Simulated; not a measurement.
# C$_{2}$H$_{5}$NSi (charge −1): geometry relaxation

The run: geometry relaxation of C$_{2}$H$_{5}$NSi, charge −1, multiplicity 2. Method and program: wB97X-V/def2-SVP, UKS.

The geometry comes from this level: PBE0-D4/def2-TZVP. Figures and captions count atoms from 1; the log counts them from 0 in places.

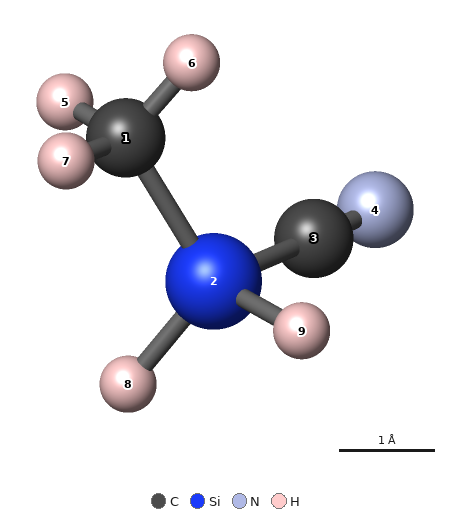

Fig. 1: The starting structure (ball-and-stick view, seen at a tilt; atoms are numbered from 1 in the order of the input). Bond lengths as drawn: C–H 1.09 Å, C–N 1.15 Å, C–Si 1.86 Å and H–Si 1.48 Å.

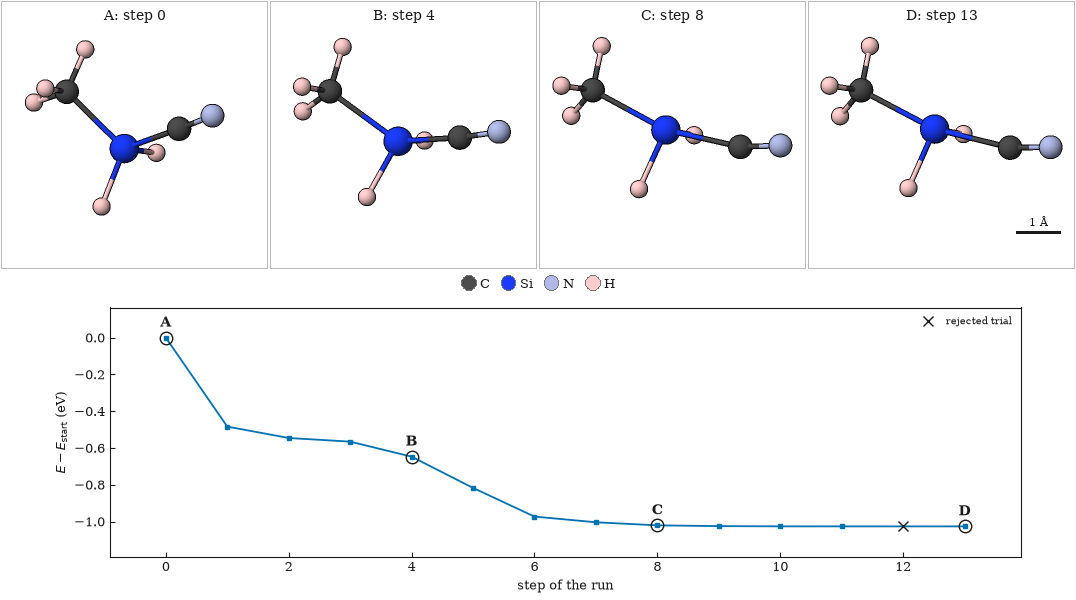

Fig. 2: Frames of the relaxation (ball-and-stick view, seen at a tilt) above the curves, on which the letters mark them (the first geometry is step 0 here and step 1 in the log).

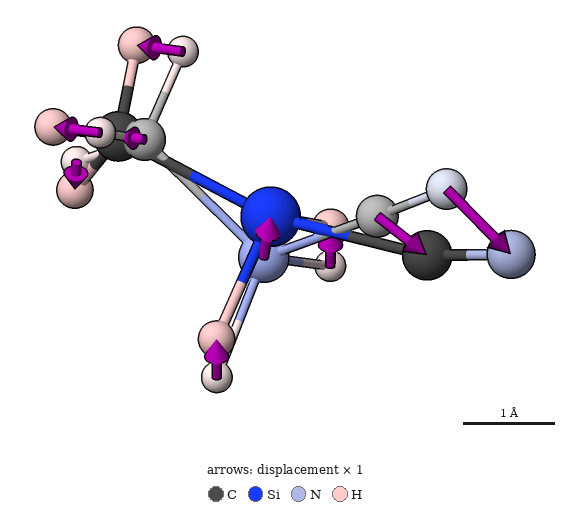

Fig. 3: Start (faint) and end (solid) with the displacements as pink arrows, at true length (ball-and-stick view, seen at a tilt). The two geometries are laid on each other by the best rigid fit. Over 13 geometry steps the energy falls by 1.026 eV. Largest force component: 5.6 eV/Å at the start, 0.0051 eV/Å at the end. The line search rejected the trial step at point 12 (counted from 0) and went back. N4 moves most after the best rigid fit: 1.02 Å. Largest moves by element: N 1.02 Å, C 0.71 Å, H 0.62 Å, Si 0.60 Å. Distances before and after: Si2–C3 1.855 → 2.045 Å, C1–Si2 1.859 → 2.007 Å, Si2–H8 1.482 → 1.518 Å, C3–N4 1.152 → 1.171 Å. Among the angles that change: C1–Si2–C3 108.8° → 163.0°, C1–Si2–H8 112.7° → 97.4°, Si2–C3–N4 178.8° → 165.4°. (Atoms are counted from 1 in the order of the input.)

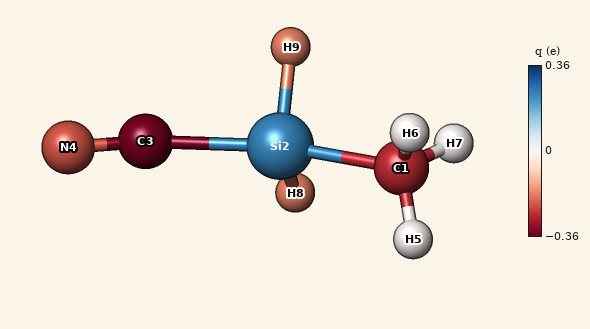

Fig. 4: Mulliken charges, as the colour of each atom (ball-and-stick view, seen at a tilt; atoms are numbered from 1 in the order of the input). By element: C −0.34 to −0.27, Si +0.24, N −0.22 and H −0.18 to −0.01 e.

The input that produced these results follows, with the program's output.

**Input file**
```yaml
basis:
  gaussian: {orbitals: def2-SVP}
crystal:
  periodic: [false, false, false]
  atoms:
    - {symbol: C, position_ang: [-0.672000, 0.931100, -0.497500]}
    - {symbol: Si, position_ang: [-0.146800, -0.554600, 0.488300]}
    - {symbol: C, position_ang: [1.638300, -0.910100, 0.129800]}
    - {symbol: "N", position_ang: [2.747300, -1.112400, -0.107600]}
    - {symbol: H, position_ang: [-0.554100, 0.746100, -1.566800]}
    - {symbol: H, position_ang: [-0.072800, 1.803400, -0.229800]}
    - {symbol: H, position_ang: [-1.721900, 1.160400, -0.300900]}
    - {symbol: H, position_ang: [-0.893300, -1.779400, 0.117000]}
    - {symbol: H, position_ang: [-0.236400, -0.330800, 1.950300]}
total_charge: -1
magnetization: {spin_polarized: true, initial_magnetization: 1}
hamiltonian: {xc: {name: wB97X-V}}
relax: {}
```

Launched with:
```bash
dft run job.yaml --threads 1 --pin off --max-ram 3480MiB --events-out events.jsonl --progress --plain --runs-dir runs
```

**What the program printed**
```
The last accepted step is kept in runs//last_step.txt (removed where the run ends without a failure and the disk answers)
Functional definition: wB97X-V
  name "wB97X-V"
  parameter omega = 0.3/bohr
  parameter cx = 0.167
  parameter cx1 = 0.603
  parameter cx2 = 1.194
  parameter css0 = 0.556
  parameter css1 = -0.257
  parameter cos0 = 1.219
  parameter cos1 = -1.850
  parameter b = 6.0
  parameter c = 0.01
  exchange = spin_sum(e_x_unif_sr(omega)*poly(b97_u_x, 1 - cx, cx1, cx2)) + cx*exact_x_sr(omega) + exact_x_lr(omega)
  correlation = spin_sum(e_c_pw_same_spin*poly(b97_u_same, css0, css1))
      + integral(e_c_pw_opposite_spin*poly(b97_u_opposite, cos0, cos1)) + vv10(b, c)
936 factors; integrals over basis functions are off by at most 3.6e-4 eV
314 factors; integrals over basis functions are off by at most 1.2e-6 eV
mean field evaluation 1: about -11510.4413 eV, gradient 2.3e1 eV
mean field evaluation 2: about -11510.0116 eV, gradient 2.8e1 eV
mean field evaluation 4: about -11513.3150 eV, gradient 1.4e0 eV
mean field evaluation 8: about -11513.3576 eV, gradient 6.1e-2 eV
mean field evaluation 16: about -11513.3579 eV, gradient 1.3e-3 eV
mean field evaluation 32: about -11513.3579 eV, gradient 5.7e-5 eV
mean field -11513.35785905 eV, -423.1080972860 hartree, gradient 1.3e-6 eV, S^2 0.756652; 4 other end points of the search recorded, 0 dependent functions left out
the calculation of the forces begins
reference -11513.35785825 eV, -423.1080972565 hartree; 20, 19 occupied and 65, 66 virtual orbitals, 936 factors
relax step   1: F+E_penalty+E_count = -11513.35785905 eV  Δ(F+E_penalty+E_count) = +0.000e0 eV  max|allowed force component| = 5.571e0 eV/Å  Δτ_max = 0.0000 Å  (152 SCF iters, accepted)
these checks for a lower state are left out or cut short: starts, cluster_reference, orbital_swaps, neighbouring_geometries, increment
936 factors; integrals over basis functions are off by at most 4.0e-4 eV
314 factors; integrals over basis functions are off by at most 1.5e-6 eV
mean field -11513.84135595 eV, -423.1258654692 hartree, gradient 1.8e-5 eV, S^2 0.758376; 0 other end points of the search recorded, 0 dependent functions left out
[... from here on the field's lines of each further geometry are left out, up to the last ...]
relax step   2: F+E_penalty+E_count = -11513.84135595 eV  Δ(F+E_penalty+E_count) = -4.835e-1 eV  max|allowed force component| = 1.252e0 eV/Å  Δτ_max = 0.1938 Å  (63 SCF iters, accepted)
relax step   3: F+E_penalty+E_count = -11513.90329721 eV  Δ(F+E_penalty+E_count) = -6.194e-2 eV  max|allowed force component| = 6.041e-1 eV/Å  Δτ_max = 0.1108 Å  (57 SCF iters, accepted)
relax step   4: F+E_penalty+E_count = -11513.92312556 eV  Δ(F+E_penalty+E_count) = -1.983e-2 eV  max|allowed force component| = 4.486e-1 eV/Å  Δτ_max = 0.0789 Å  (55 SCF iters, accepted)
relax step   5: F+E_penalty+E_count = -11514.00480400 eV  Δ(F+E_penalty+E_count) = -8.168e-2 eV  max|allowed force component| = 8.473e-1 eV/Å  Δτ_max = 0.1953 Å  (42 SCF iters, accepted)
relax step   6: F+E_penalty+E_count = -11514.17473159 eV  Δ(F+E_penalty+E_count) = -1.699e-1 eV  max|allowed force component| = 1.467e0 eV/Å  Δτ_max = 0.1979 Å  (41 SCF iters, accepted)
relax step   7: F+E_penalty+E_count = -11514.33071938 eV  Δ(F+E_penalty+E_count) = -1.560e-1 eV  max|allowed force component| = 1.431e0 eV/Å  Δτ_max = 0.1953 Å  (40 SCF iters, accepted)
relax step   8: F+E_penalty+E_count = -11514.36161170 eV  Δ(F+E_penalty+E_count) = -3.089e-2 eV  max|allowed force component| = 1.018e0 eV/Å  Δτ_max = 0.1093 Å  (42 SCF iters, accepted)
relax step   9: F+E_penalty+E_count = -11514.37827898 eV  Δ(F+E_penalty+E_count) = -1.667e-2 eV  max|allowed force component| = 3.364e-1 eV/Å  Δτ_max = 0.0662 Å  (38 SCF iters, accepted)
relax step  10: F+E_penalty+E_count = -11514.38255317 eV  Δ(F+E_penalty+E_count) = -4.274e-3 eV  max|allowed force component| = 2.639e-1 eV/Å  Δτ_max = 0.0459 Å  (41 SCF iters, accepted)
relax step  11: F+E_penalty+E_count = -11514.38375213 eV  Δ(F+E_penalty+E_count) = -1.199e-3 eV  max|allowed force component| = 8.905e-2 eV/Å  Δτ_max = 0.0131 Å  (34 SCF iters, accepted)
relax step  12: F+E_penalty+E_count = -11514.38392159 eV  Δ(F+E_penalty+E_count) = -1.695e-4 eV  max|allowed force component| = 2.948e-2 eV/Å  Δτ_max = 0.0036 Å  (32 SCF iters, accepted)
relax step  13: F+E_penalty+E_count = -11514.38383640 eV  Δ(F+E_penalty+E_count) = +8.519e-5 eV  max|allowed force component| = 5.178e-2 eV/Å  Δτ_max = 0.0039 Å  (33 SCF iters, rejected (line search))
the calculation of the forces begins
reference -11514.38398537 eV, -423.1458067326 hartree; 20, 19 occupied and 65, 66 virtual orbitals, 936 factors
relax step  14: F+E_penalty+E_count = -11514.38398660 eV  Δ(F+E_penalty+E_count) = -6.501e-5 eV  max|allowed force component| = 5.079e-3 eV/Å  Δτ_max = 0.0019 Å  (33 SCF iters, accepted)
936 factors; integrals over basis functions are off by at most 4.2e-4 eV
314 factors; integrals over basis functions are off by at most 1.4e-6 eV
mean field evaluation 160: about -11514.3840 eV, gradient 8.1e-5 eV
mean field -11514.38398660 eV, -423.1458067778 hartree, gradient 1.8e-5 eV, S^2 0.755164; 1 other end points of the search recorded, 0 dependent functions left out
the calculation of the forces begins
reference -11514.38398537 eV, -423.1458067326 hartree; 20, 19 occupied and 65, 66 virtual orbitals, 936 factors
Total energy: -11514.38398537 eV, -423.1458067326 hartree
Atom 0 at    -0.983252     1.097816    -0.517679 Å, force    -0.002376     0.001245    -0.000113 eV/Å
Atom 1 at     0.280939    -0.313147     0.144052 Å, force     0.004113    -0.001190    -0.000210 eV/Å
Atom 2 at     1.948473    -1.456800     0.450298 Å, force     0.004652     0.000768    -0.002375 eV/Å
Atom 3 at     3.023652    -1.919735     0.431325 Å, force    -0.005079    -0.000756     0.002144 eV/Å
Atom 4 at    -1.103597     1.046337    -1.615998 Å, force    -0.000192     0.000426    -0.000451 eV/Å
Atom 5 at    -0.619755     2.112114    -0.267673 Å, force    -0.000175     0.000671    -0.000268 eV/Å
Atom 6 at    -1.984281     0.968201    -0.056005 Å, force    -0.001265     0.000299     0.000214 eV/Å
Atom 7 at    -0.567736    -1.519310    -0.214697 Å, force     0.000294    -0.001201     0.000165 eV/Å
Atom 8 at     0.093855    -0.061775     1.629178 Å, force     0.000026    -0.000262     0.000895 eV/Å
Dipole moment:    -0.574417     0.444596    -0.145599 e Å
```

**Trajectory as extended XYZ (Å, eV, eV/Å), 14 frames, from step=1 to step=14**
```
9
Properties=species:S:1:pos:R:3:forces:R:3 step=1 energy=-11513.35786
C    -0.6720    0.9311   -0.4975   -0.7823   0.4063  -0.0391
Si   -0.1468   -0.5546    0.4883    2.8447  -1.3900   0.0814
C     1.6383   -0.9101    0.1298   -5.5710   1.1658   1.0734
N     2.7473   -1.1124   -0.1076    5.0722  -1.1030  -0.9452
H    -0.5541    0.7461   -1.5668    0.1149  -0.1689  -0.4316
H    -0.0728    1.8034   -0.2298    0.3288   0.3016   0.1653
H    -1.7219    1.1604   -0.3009   -0.8375   0.3236   0.0454
H    -0.8933   -1.7794    0.1170   -0.7329  -0.0945  -0.3875
H    -0.2364   -0.3308    1.9503   -0.4369   0.5591   0.4379
9
Properties=species:S:1:pos:R:3:forces:R:3 step=2 energy=-11513.84136
C    -0.7322    0.9249   -0.4710   -0.2106   0.2755  -0.1420
Si   -0.0232   -0.5738    0.4593    1.1502  -0.6582   0.1084
C     1.7421   -0.9716    0.1411   -1.2516   0.2315   0.2650
N     2.8934   -1.2326   -0.0652    0.2929  -0.1047  -0.0222
H    -0.6171    0.7481   -1.5526   -0.0254   0.0632  -0.1304
H    -0.1333    1.8116   -0.2076    0.0109   0.1439  -0.0282
H    -1.8006    1.1368   -0.2542   -0.0468  -0.0390   0.0477
H    -0.9585   -1.6908    0.0226    0.0086  -0.0262  -0.1375
H    -0.2823   -0.1989    1.9104    0.0718   0.1140   0.0391
9
Properties=species:S:1:pos:R:3:forces:R:3 step=3 energy=-11513.90330
C    -0.7553    0.9402   -0.4748   -0.0410   0.0860  -0.0532
Si    0.0309   -0.5781    0.4433   -0.2557   0.1328  -0.0132
C     1.7425   -1.0159    0.1758    0.6041  -0.3494   0.0599
N     2.8978   -1.3203    0.0023   -0.5011   0.1872   0.0316
H    -0.6762    0.7956   -1.5693   -0.0580   0.0185   0.0262
H    -0.1926    1.8597   -0.2236   -0.0664   0.0001   0.0035
H    -1.8284    1.0963   -0.2126    0.1326  -0.0484  -0.0094
H    -0.9129   -1.6791   -0.0497    0.1125   0.0306   0.0329
H    -0.2175   -0.1447    1.8913    0.0731  -0.0574  -0.0783
9
Properties=species:S:1:pos:R:3:forces:R:3 step=4 energy=-11513.92313
C    -0.7700    0.9590   -0.4845   -0.0738   0.0218   0.0097
Si    0.0515   -0.5614    0.4228   -0.1590   0.2633  -0.1510
C     1.7572   -1.0534    0.2002    0.4298  -0.4486   0.2011
N     2.9055   -1.3832    0.0493   -0.3211   0.2292  -0.0662
H    -0.7232    0.8315   -1.5836   -0.0220  -0.0051   0.0579
H    -0.2388    1.8981   -0.2345   -0.0410  -0.0469   0.0054
H    -1.8395    1.0734   -0.1908    0.0839  -0.0108  -0.0218
H    -0.8746   -1.6715   -0.0675    0.0627   0.0236   0.0143
H    -0.1798   -0.1389    1.8714    0.0405  -0.0266  -0.0494
9
Properties=species:S:1:pos:R:3:forces:R:3 step=5 energy=-11514.00480
C    -0.8219    1.0031   -0.5007   -0.3305   0.0622   0.0710
Si    0.1105   -0.5064    0.3582    0.0746   0.5749  -0.4809
C     1.7994   -1.1681    0.2757    0.5111  -0.8473   0.4859
N     2.9313   -1.5396    0.1635   -0.3668   0.4188  -0.1995
H    -0.8400    0.9068   -1.6070    0.0259  -0.0215   0.1731
H    -0.3536    1.9787   -0.2510   -0.0421  -0.1716  -0.0159
H    -1.8819    1.0293   -0.1411    0.1513   0.0594  -0.1015
H    -0.7738   -1.6376   -0.1221   -0.0192  -0.0546   0.0123
H    -0.0818   -0.1124    1.8072   -0.0043  -0.0203   0.0555
9
Properties=species:S:1:pos:R:3:forces:R:3 step=6 energy=-11514.17473
C    -0.8906    1.0442   -0.5086   -0.5558   0.1374   0.0939
Si    0.1886   -0.4395    0.2774   -0.1454   0.8714  -0.6369
C     1.8422   -1.2951    0.3607    1.4671  -1.2055   0.4262
N     2.9593   -1.6981    0.2786   -0.9727   0.5844  -0.1130
H    -0.9534    0.9720   -1.6193    0.0304  -0.0250   0.2946
H    -0.4667    2.0453   -0.2613   -0.0872  -0.2848  -0.0321
H    -1.9421    1.0048   -0.1006    0.3904   0.0916  -0.2126
H    -0.6676   -1.5960   -0.1784   -0.0702  -0.1009   0.0698
H     0.0187   -0.0839    1.7344   -0.0565  -0.0687   0.1101
9
Properties=species:S:1:pos:R:3:forces:R:3 step=7 energy=-11514.33072
C    -0.9617    1.0789   -0.5105   -0.4448   0.1943   0.0093
Si    0.2776   -0.3592    0.1820   -0.4153   0.5489  -0.2852
C     1.8895   -1.4157    0.4390    1.4307  -0.7133   0.0507
N     2.9851   -1.8544    0.3928   -0.9002   0.3624   0.0363
H    -1.0605    1.0263   -1.6222    0.0066  -0.0102   0.3409
H    -0.5748    2.0982   -0.2659   -0.1311  -0.3156  -0.0423
H    -2.0009    0.9858   -0.0648    0.6393   0.0473  -0.2665
H    -0.5693   -1.5441   -0.2210   -0.1071  -0.0893   0.0374
H     0.1033   -0.0622    1.6533   -0.0781  -0.0245   0.1195
9
Properties=species:S:1:pos:R:3:forces:R:3 step=8 energy=-11514.36161
C    -0.9932    1.1055   -0.5202   -0.0890   0.0544  -0.0105
Si    0.3058   -0.3010    0.1259   -0.3810  -0.2412   0.3271
C     1.9651   -1.4886    0.4693   -1.0096   0.6453  -0.1470
N     3.0382   -1.9309    0.4342    1.0179  -0.5062   0.0348
H    -1.1156    1.0585   -1.6218   -0.0036   0.0041   0.0921
H    -0.6322    2.1248   -0.2724   -0.0424  -0.0821  -0.0154
H    -2.0047    0.9767   -0.0561    0.3356  -0.0177  -0.1059
H    -0.5633   -1.5137   -0.1960    0.0943   0.0907  -0.0640
H     0.0881   -0.0777    1.6200    0.0779   0.0526  -0.1113
9
Properties=species:S:1:pos:R:3:forces:R:3 step=9 energy=-11514.37828
C    -0.9656    1.0909   -0.5186   -0.1728   0.0178   0.0481
Si    0.2731   -0.3299    0.1604   -0.0909   0.0709  -0.0233
C     1.9419   -1.4361    0.4363   -0.3204   0.0104   0.1067
N     3.0214   -1.8814    0.4011    0.3364  -0.1126  -0.0316
H    -1.0800    1.0362   -1.6179    0.0154   0.0035   0.0182
H    -0.5961    2.1034   -0.2675    0.0044  -0.0206  -0.0121
H    -1.9748    0.9725   -0.0634    0.0769   0.0203  -0.0435
H    -0.5962   -1.5292   -0.1950    0.0901   0.0374   0.0095
H     0.0646   -0.0726    1.6473    0.0609  -0.0271  -0.0720
9
Properties=species:S:1:pos:R:3:forces:R:3 step=10 energy=-11514.38255
C    -0.9814    1.0997   -0.5199   -0.0846  -0.0096   0.0387
Si    0.2807   -0.3161    0.1468    0.0148   0.0241  -0.0243
C     1.9400   -1.4596    0.4557    0.2639  -0.0815  -0.0307
N     3.0197   -1.9170    0.4300   -0.2146   0.0740   0.0186
H    -1.1059    1.0503   -1.6193    0.0114  -0.0107   0.0487
H    -0.6221    2.1170   -0.2695   -0.0069  -0.0509  -0.0021
H    -1.9836    0.9648   -0.0541    0.0874   0.0262  -0.0520
H    -0.5617   -1.5245   -0.2192   -0.0319   0.0221   0.0118
H     0.1025   -0.0608    1.6323   -0.0396   0.0064  -0.0086
9
Properties=species:S:1:pos:R:3:forces:R:3 step=11 energy=-11514.38375
C    -0.9841    1.0976   -0.5171    0.0891   0.0219  -0.0499
Si    0.2805   -0.3151    0.1457   -0.0026   0.0290  -0.0230
C     1.9496   -1.4585    0.4507    0.0050   0.0025  -0.0013
N     3.0267   -1.9173    0.4287   -0.0172   0.0020   0.0033
H    -1.1022    1.0462   -1.6164   -0.0048  -0.0013   0.0231
H    -0.6182    2.1120   -0.2680   -0.0131  -0.0192   0.0000
H    -1.9833    0.9687   -0.0566   -0.0617  -0.0051   0.0262
H    -0.5707   -1.5178   -0.2128   -0.0025  -0.0256  -0.0033
H     0.0900   -0.0620    1.6286    0.0080  -0.0042   0.0249
9
Properties=species:S:1:pos:R:3:forces:R:3 step=12 energy=-11514.38392
C    -0.9818    1.0968   -0.5174   -0.0295   0.0256  -0.0094
Si    0.2809   -0.3127    0.1437    0.0069  -0.0206   0.0135
C     1.9475   -1.4575    0.4510    0.0012   0.0106  -0.0079
N     3.0236   -1.9181    0.4304    0.0027  -0.0082   0.0047
H    -1.1035    1.0458   -1.6158    0.0044   0.0008   0.0052
H    -0.6195    2.1117   -0.2673    0.0013  -0.0057  -0.0033
H    -1.9833    0.9676   -0.0558    0.0093  -0.0019  -0.0019
H    -0.5686   -1.5186   -0.2149    0.0021  -0.0004  -0.0004
H     0.0931   -0.0612    1.6289    0.0016  -0.0002  -0.0004
9
Properties=species:S:1:pos:R:3:forces:R:3 step=13 energy=-11514.38384 accepted=F
C    -0.9838    1.0995   -0.5186   -0.0064  -0.0210   0.0171
Si    0.2782   -0.3129    0.1448    0.0518   0.0015  -0.0178
C     1.9502   -1.4559    0.4489   -0.0215  -0.0025   0.0099
N     3.0242   -1.9214    0.4323    0.0020   0.0037  -0.0040
H    -1.1037    1.0472   -1.6170   -0.0018   0.0003   0.0029
H    -0.6202    2.1137   -0.2683   -0.0017  -0.0031   0.0005
H    -1.9840    0.9678   -0.0558   -0.0080   0.0122  -0.0068
H    -0.5672   -1.5213   -0.2139   -0.0065   0.0066   0.0012
H     0.0946   -0.0630    1.6305   -0.0079   0.0023  -0.0030
9
Properties=species:S:1:pos:R:3:forces:R:3 step=14 energy=-11514.38399
C    -0.9833    1.0978   -0.5177   -0.0024   0.0012  -0.0001
Si    0.2809   -0.3131    0.1441    0.0041  -0.0012  -0.0002
C     1.9485   -1.4568    0.4503    0.0047   0.0008  -0.0024
N     3.0237   -1.9197    0.4313   -0.0051  -0.0008   0.0021
H    -1.1036    1.0463   -1.6160   -0.0002   0.0004  -0.0005
H    -0.6198    2.1121   -0.2677   -0.0002   0.0007  -0.0003
H    -1.9843    0.9682   -0.0560   -0.0013   0.0003   0.0002
H    -0.5677   -1.5193   -0.2147    0.0003  -0.0012   0.0002
H     0.0939   -0.0618    1.6292    0.0000  -0.0003   0.0009
```

**Summary**

| quantity | value |
| --- | --- |
| outcome | converged |
| total energy | −423.145807 hartree |
| basis functions | 85 |
| largest force | 0.006 eV/Å |
| ⟨S²⟩ | 0.755 |
| SCF solution under orbital rotations | stable |
| hardware | 1 thread of Arm Neoverse V2, 24 GiB of memory available, shared host |
| wall time | 4.2 min |
| peak memory | 0.34 GiB |
